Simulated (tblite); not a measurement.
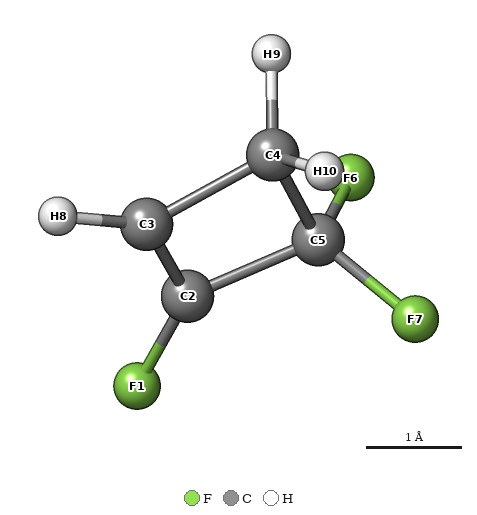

The structure (ball-and-stick view, seen at a tilt; atoms are numbered from 1 in the order of the input). Bond lengths as drawn: C–C 1.33 to 1.55 Å, C–F 1.31 to 1.35 Å and C–H 1.08 to 1.09 Å.

# Polarizability calculation of C$_{4}$H$_{3}$F$_{3}$

C$_{4}$H$_{3}$F$_{3}$, computed with GFN2-xTB, R-SCC (tblite 0.8.0).

The geometry comes from this level: PBE0-D4/def2-TZVP.

## Input file (job.py)
```python
"""GFN2-xTB finite-field polarizability"""
import json
import numpy as np
from tblite.interface import Calculator
from tblite.library import ffi
from tblite.interface import symbols_to_numbers

symbols = list(map(str, np.loadtxt("input.xyz", skiprows=2, usecols=0, dtype=str, ndmin=1)))
numbers = np.array(symbols_to_numbers(symbols))
positions = np.loadtxt("input.xyz", skiprows=2, usecols=(1, 2, 3), ndmin=2) / 0.52917721

def dipole(field):
    xtb = Calculator("GFN2-xTB", numbers, positions, charge=0, uhf=0)
    xtb.set("verbosity", 0)
    xtb.set("accuracy", 0.01)
    xtb.add("electric-field", ffi.new("double[3]", list(field)))
    return xtb.singlepoint()

F = 0.001  # field step, atomic units
sp = dipole([0.0, 0.0, 0.0])
alpha = np.array([(dipole(F * v).get('dipole') - dipole(-F * v).get('dipole')) / (2 * F) for v in np.eye(3)])
print(f"E = {sp.get('energy'):.8f} Eh")
print("polarizability tensor (bohr^3)")
for row in alpha:
    print("".join(f"{v:12.4f}" for v in row))
w = np.linalg.eigvalsh((alpha + alpha.T) / 2)
print("principal values", np.round(w, 3), " isotropic %.3f" % w.mean())
out = {k: np.asarray(sp.get(k)).tolist() for k in ("energy", "gradient", "charges", "dipole", "orbital-energies", "orbital-occupations")}
out.update(symbols=symbols, positions=(positions * 0.529177210903).tolist(), alpha=alpha.tolist())
json.dump(out, open("results.json", "w"))
```

## File input.xyz
```
10
start geometry
F     -1.890600    -1.486000     0.090000
C     -0.788700    -0.772500     0.093600
C      0.461100    -0.983700     0.487600
C      0.920000     0.405800     0.071600
C     -0.542200     0.628700    -0.379800
F     -1.208400     1.606400     0.270100
F     -0.715600     0.855000    -1.699000
H      0.981300    -1.817000     0.936400
H      1.228800     1.067900     0.882300
H      1.637300     0.444000    -0.749900
```

Hardware: 1 thread of Intel Xeon @ 2.50GHz (Skylake/Cascade Lake), 189 GiB of memory available, shared host.

Command:
```bash
python job.py
```

## The program's output
```
E = -24.23331361 Eh
polarizability tensor (bohr^3)
     32.4701      1.4300      3.4247
      1.4298     24.2191     -2.5411
      3.4249     -2.5411     18.4565
principal values [16.628 25.178 33.34 ]  isotropic 25.049
```

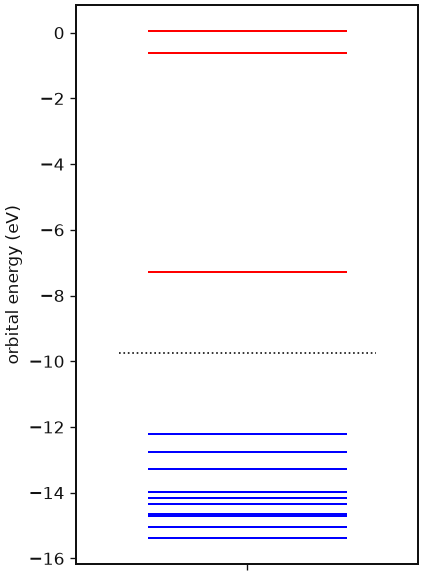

Orbital energies near the frontier; the dotted line parts filled from empty levels, and levels within 0.02 eV of each other stand side by side. Highest filled −12.20 eV, lowest empty −7.29 eV, 4.91 eV apart.

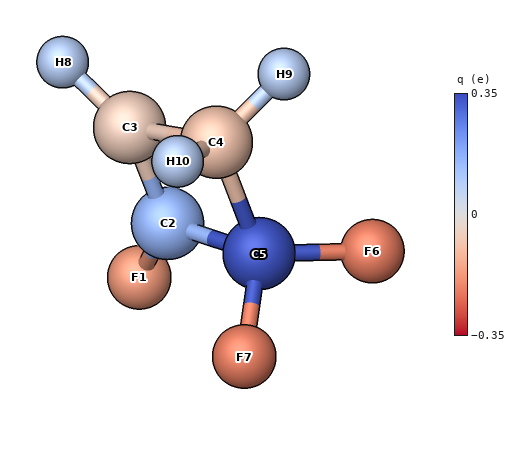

Mulliken charges, as the colour of each atom (ball-and-stick view, seen at a tilt; atoms are numbered from 1 in the order of the input). By element: F −0.21 to −0.17, C −0.08 to +0.33 and H +0.08 to +0.09 e.

## Key numbers

```json
{"quantity": "outcome", "value": "converged"}
{"quantity": "total energy", "value": "−24.233314 hartree"}
{"quantity": "basis functions", "value": "31"}
{"quantity": "largest force", "value": "0.560 eV/Å"}
{"quantity": "HOMO", "value": "−12.20 eV"}
{"quantity": "LUMO", "value": "−7.29 eV"}
{"quantity": "dipole moment", "value": "3.60 D"}
{"quantity": "wall time", "value": "1.1 s"}
{"quantity": "peak memory", "value": "0.067 GiB"}
```
